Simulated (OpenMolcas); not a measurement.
## Geometry relaxation, with input and output: BF (part 1 of 4)

The run: geometry relaxation of BF (13768-60-0), SMILES [B]F. Method and program: HF/6-31G*, RHF (OpenMolcas 26.06).

The geometry comes from this level: PBE0-D4/def2-TZVP.

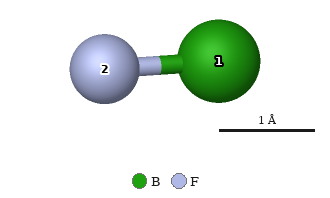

Fig. 1: The input geometry (ball-and-stick view, seen at a tilt; atoms are numbered from 1 in the order of the input). Bond lengths as drawn: B–F 1.26 Å.

### Input
```
&GATEWAY
  BasLib=$CurrDir
  Coord=struct.xyz
  Basis=6-31Gs
  Group=NoSym
>>> EXPORT MOLCAS_MAXITER=50
>>> Do While

&SEWARD

&SCF
  PrOrbitals=0

&SLAPAF
>>> EndDo
>>> COPY $Project.Opt.xyz $CurrDir/final.xyz
>>> COPY $Project.slapaf.h5 $CurrDir/final.slapaf.h5

&MCKINLEY

&MCLR
  Thermochemistry
  1
  1.0
  298.15
  End of PT
```

### File struct.xyz
```
2

B      0.000000     0.000000    -0.009350
F      0.000000     0.000000     1.253740
```

Run as:
```bash
export MOLCAS_MEM=1860
pymolcas mol.input > mol.log
```

### The program's output
```
--- Start Module: gateway ---

                                              &GATEWAY

                       available to each process: 1.9 GB of memory, 1 thread

 Basis Set     1 Label: B.6-31GS
 Basis set is read from library:.
 basistype.tbl is not found

 Basis Set     2 Label: F.6-31GS
 Basis set is read from library:.
 basistype.tbl is not found

++    Symmetry information:
      ---------------------

                    Character Table for C1

                             E
                    a        1  x, y, xy, Rz, z, xz, Ry, yz, Rx, I
--

++    Basis set information:
      ----------------------

      Basis set label: B.6-31GS.........

      Electronic valence basis set:
      ------------------
      Associated Effective Charge   5.000000 au
      Associated Actual Charge      5.000000 au
      Nuclear Model: Point charge

      Shell  nPrim  nBasis  Cartesian Spherical Contaminant
         s      10       3        X
         p       4       2        X
         d       1       1        X

      Basis set label: F.6-31GS.........

      Electronic valence basis set:
      ------------------
      Associated Effective Charge   9.000000 au
      Associated Actual Charge      9.000000 au
      Nuclear Model: Point charge

      Shell  nPrim  nBasis  Cartesian Spherical Contaminant
         s      10       3        X
         p       4       2        X
         d       1       1        X
--

++    Molecular structure info:
      -------------------------

                    ************************************************
                    **** Cartesian Coordinates / bohr, angstrom ****
                    ************************************************

     Center  Label                x              y              z                     x              y              z
        1      B1               0.000000       0.000000      -0.017669              0.000000       0.000000      -0.009350
        2      F2               0.000000       0.000000       2.369225              0.000000       0.000000       1.253740
--

            Nuclear Potential Energy             18.85295147 au

--- Stop Module: gateway /rc=_RC_ALL_IS_WELL_ ---

>>> EXPORT MOLCAS_MAXITER = 50

--- Start Module: seward ---

                                              &SEWARD

                       available to each process: 1.9 GB of memory, 1 thread

               SEWARD will generate:
                  Multipole Moment integrals up to order  2
                  Kinetic Energy integrals
                  Nuclear Attraction integrals (point charge)
                  One-Electron Hamiltonian integrals
                  Velocity integrals
                  Orbital angular momentum around (  0.0000   0.0000   1.4935 )
                  Velocity quadrupole around (  0.0000   0.0000   1.4935 )
                  Two-Electron Repulsion integrals

                   Integrals are discarded if absolute value <: 1.00E-14
                   Integral cutoff threshold is set to       <: 1.00E-16

            Nuclear Potential Energy             18.85295147 au

      Basis set specifications :
      Symmetry species         a
      Basis functions           30

--- Stop Module: seward /rc=_RC_ALL_IS_WELL_ ---

--- Start Module: scf ---

                                                &SCF

                       available to each process: 1.9 GB of memory, 1 thread

++    Input section:
      --------------

      Header of the integral files:

      Cartesian coordinates in angstrom:
      -----------------------------------------------------
      No.  Label        X            Y            Z
      -----------------------------------------------------
       1   B1         0.00000000   0.00000000  -0.00935000
       2   F2         0.00000000   0.00000000   1.25374000
      -----------------------------------------------------
      Nuclear repulsion energy =   18.85295147
--

++    Orbital specifications:
      -----------------------

      Symmetry species               1
                                     a
      Frozen orbitals                0
      Occupied orbitals              7
      Secondary orbitals            23
      Deleted orbitals               0
      Total number of orbitals      30
      Number of basis functions     30
--

      Molecular charge                           0.000

++    Optimization specifications:
      ----------------------------

      SCF Algorithm: Conventional
      Minimized density differences are used
      Number of density matrices in core                 5
      Maximum number of NDDO SCF iterations            400
      Maximum number of HF SCF iterations              400
      Threshold for SCF energy change             1.00E-09
      Threshold for density matrix                1.00E-04
      Threshold for Fock matrix                   1.50E-04
      Threshold for linear dependence             1.00E-09
      Threshold at which DIIS is turned on        1.50E-01
      Maximum depth in the DIIS procedure                5
      Maximum depth in the BFGS Hessian update          30
      Threshold at which QNR/C2DIIS is turned on  7.50E-02
      Threshold for Norm(delta) (QNR/C2DIIS)      1.00E-03
      All orbitals punched on: SCFORB
--

      Input vectors read from INPORB
      Orbital file label: *Guess orbitals

++ Convergence information
                                   SCF        iterations: Energy and convergence statistics

Iter     Tot. SCF        One-elec.       Two-elec.     Energy      Max Dij or  Max Fij      DNorm      TNorm      AccCon     Time
         Energy          Energy          Energy        Change      Delta Norm                                                in Sec.
   1  -123.990845193  -208.669067121    65.825270457   0.00E+00    1.48E-01*   1.70E-01*    4.58E+00   7.88E+01   None         0.
   2  -124.099168788  -208.927426125    65.975305865  -1.08E-01*   3.86E-02*   2.00E-02*    9.07E-01   7.91E+01   EDIIS        0.
   3  -124.102659197  -209.128478481    66.172867813  -3.49E-03*   1.45E-02*   1.24E-02*    2.01E-01   7.92E+01   c2DIIS       0.
   4  -124.103053435  -208.943612682    65.987607775  -3.94E-04*   7.58E-03*   5.39E-03*    3.88E-02   7.91E+01   QNRc2DIIS    0.
   5  -124.103135333  -209.054787939    66.098701134  -8.19E-05*   2.49E-03*   3.36E-03*    1.04E-02   7.92E+01   QNRc2DIIS    0.
   6  -124.103175294  -209.012192743    66.056065977  -4.00E-05*   8.92E-04    6.15E-04*    1.50E-03   7.91E+01   QNRc2DIIS    0.
   7  -124.103176847  -209.009928258    66.053799939  -1.55E-06*   1.33E-04    4.14E-05     2.76E-04   7.91E+01   QNRc2DIIS    0.
   8  -124.103176871  -209.010162876    66.054034533  -2.40E-08*   4.85E-06    3.64E-06     6.75E-05   7.91E+01   QNRc2DIIS    0.
   9  -124.103176872  -209.010148847    66.054020504  -6.49E-11    1.18E-06    4.80E-07     1.40E-05   7.91E+01   QNRc2DIIS    0.

       Convergence after   9 Iterations
--

 *****************************************************************************************************************************
 *                                             SCF/KS-DFT Program, Final results                                             *
 *                                                       Final Results                                                       *
 *****************************************************************************************************************************

::    Total SCF energy                               -124.1031768715
      One-electron energy                            -209.0101488470
      Two-electron energy                              66.0540205037
      Nuclear repulsion energy                         18.8529514718
      Kinetic energy (interpolated)                   123.9602482320
      Virial theorem                                    1.0011530200
      Total spin, S(S+1)                                0.0000000000
      Total spin, S                                     0.0000000000
      Max non-diagonal density matrix element           0.0000018936
      Max non-diagonal Fock matrix element              0.0000001743

      No orbitals printed

++    Molecular charges:
      ------------------

      Mulliken charges per centre
      ---------------------------

                B1      F2
      Total    4.7880  9.2120

      N-E      0.2120 -0.2120

      Total electronic charge=   14.000000

      Total            charge=   -0.000000
--

++    Molecular properties:
      ---------------------

      Charge (e):
                      =   -0.0000
      Dipole Moment (debye):
      Origin of the operator (angstrom)=    0.0000    0.0000    0.7903
                   X=  3.4698E-16               Y=  1.4124E-15               Z=  8.6331E-01           Total=  8.6331E-01
      Quadrupole Moment (debye*angstrom):
      Origin of the operator (angstrom)=    0.0000    0.0000    0.7903
                  XX= -9.8059E+00              XY=  1.1475E-15              XZ= -1.2476E-15              YY= -9.8059E+00
                  YZ= -1.2207E-15              ZZ= -1.4037E+01
      In traceless form (debye*angstrom)
                  XX=  2.1156E+00              XY=  1.7212E-15              XZ= -1.8714E-15              YY=  2.1156E+00
                  YZ= -1.8310E-15              ZZ= -4.2311E+00
--

--- Stop Module: scf /rc=_RC_ALL_IS_WELL_ ---

--- Start Module: slapaf ---

                                              &SLAPAF

                       available to each process: 1.9 GB of memory, 1 thread

--- Stop Module: slapaf /rc=_RC_INVOKED_OTHER_MODULE_ ---

--- Start Module: alaska ---

                                              &ALASKA

                       available to each process: 1.9 GB of memory, 1 thread

                     Threshold for contributions to the gradient: 1.000E-07

                    ********************************************
                    * Symmetry Adapted Cartesian Displacements *
                    ********************************************

           Irreducible representation : a
           Basis function(s) of irrep: x, y, xy, Rz, z, xz, Ry, yz, Rx, I

 Basis Label        Type   Center Phase
   1   B1           x         1     1
   2   B1           y         1     1
   3   B1           z         1     1
   4   F2           x         2     1
   5   F2           y         2     1
   6   F2           z         2     1

                     No automatic utilization of translational and rotational invariance of the energy is employed.

 Conventional ERI gradients!

 **************************************************
 *              Molecular gradients               *
 **************************************************

  Irreducible representation: a
 ------------------------------------------------------------------------------------------
                              X                       Y                       Z
 ------------------------------------------------------------------------------------------
  B1                7.21773385271029E-16   -3.02460961069728E-15   -2.87615307630773E-03
  F2               -7.21773385271028E-16    3.02460961069728E-15    2.87615307630773E-03
 ------------------------------------------------------------------------------------------

--- Stop Module: alaska /rc=_RC_ALL_IS_WELL_ ---

--- Start Module: slapaf ---

                                              &SLAPAF

                       available to each process: 1.9 GB of memory, 1 thread

++       Slapaf input parameters:
         ------------------------

 Maximum number of iterations:                50
 Convergence test a la Schlegel.
 Convergence criterion on gradient/para.<=: 3.0E-04
 Convergence criterion on step/parameter<=: 3.0E-04
 Convergence criterion on energy change <=: 0.0E+00
 Parameters for step-restricted optimization
 Maximum step length (initial seed):       3.00E-01

 -RFO activated with parameters:
   Maximum number of data points used in RFO:      5
 Line search is performed

 -Optimization for minimum.
  Optimization method: RS-RFO.

 -Initial Hessian guessed by Hessian Model Function (HMF).
  HMF augmented with weak interactions.

 -Hessian update method: Broyden-Fletcher-Goldfarb-Shanno
  Maximum number of points in Hessian update:  5

 -Relaxation will be done on non-redundant internal coordinates, based on
  force constant weighted redundant internal coordinates.

--

 ******************************************
 * Statistics of the internal coordinates *
 ******************************************
 Translations and Rotations:         0
 Bonds                     :         1
 Angles                    :         0
 Torsions                  :         0
 Out-of-plane angles       :         0

**********************************************************************************************************************
*                                    Energy Statistics for Geometry Optimization                                     *
**********************************************************************************************************************
                       Energy     Grad      Grad              Step                 Estimated   Geom       Hessian
Iter      Energy       Change     Norm      Max    Element    Max     Element     Final Energy Update Update   Index
  1   -124.10317687  0.00000000 0.004067 -0.002876 nrc001  -0.003139  nrc001     -124.10318139 RS-RFO  None      0

       +----------------------------------+----------------------------------+
       +    Cartesian Displacements       +    Gradient in internals         +
       +  Value      Threshold Converged? +  Value      Threshold Converged? +
 +-----+----------------------------------+----------------------------------+
 + RMS + 1.5694E-03  1.2000E-03     No    + 4.0675E-03  3.0000E-04     No    +
 +-----+----------------------------------+----------------------------------+
 + Max + 1.5694E-03  1.8000E-03     Yes   + 2.8762E-03  4.5000E-04     No    +
 +-----+----------------------------------+----------------------------------+

 Convergence not reached yet!

*****************************************************************************************************************
*****************************************************************************************************************

++ Geometry section

********************************************************************************
  Geometrical information of the new structure
********************************************************************************

 *********************************************************
 * Nuclear coordinates for the next iteration / bohr     *
 *********************************************************
  ATOM              X               Y               Z
  B1               0.000000        0.000000       -0.016100
  F2               0.000000        0.000000        2.367656

 *********************************************************
 * Nuclear coordinates for the next iteration / angstrom *
 *********************************************************
  ATOM              X               Y               Z
  B1               0.000000        0.000000       -0.008519
  F2               0.000000        0.000000        1.252909

                    ***************************************
                    *    InterNuclear Distances / bohr    *
                    ***************************************

               1 B1            2 F2
    1 B1       0.000000
    2 F2       2.383755        0.000000

                    *******************************************
                    *    InterNuclear Distances / angstrom    *
                    *******************************************

               1 B1            2 F2
    1 B1       0.000000
    2 F2       1.261429        0.000000
--
--- Stop Module: slapaf /rc=_RC_CONTINUE_LOOP_ ---

>>> END DO

--- Start Module: seward ---
--- Stop Module: seward /rc=_RC_ALL_IS_WELL_ ---

--- Start Module: scf ---
--- Stop Module: scf /rc=_RC_ALL_IS_WELL_ ---

--- Start Module: slapaf ---
--- Stop Module: slapaf /rc=_RC_INVOKED_OTHER_MODULE_ ---

--- Start Module: alaska ---
--- Stop Module: alaska /rc=_RC_ALL_IS_WELL_ ---

--- Start Module: slapaf ---
```

Time and hardware: the OpenMolcas run behind this (2 atoms in its input) needed 9.6 s of wall time on one thread of Intel Xeon Platinum 8259CL (Skylake/Cascade Lake). The host was shared, so the time is rough.
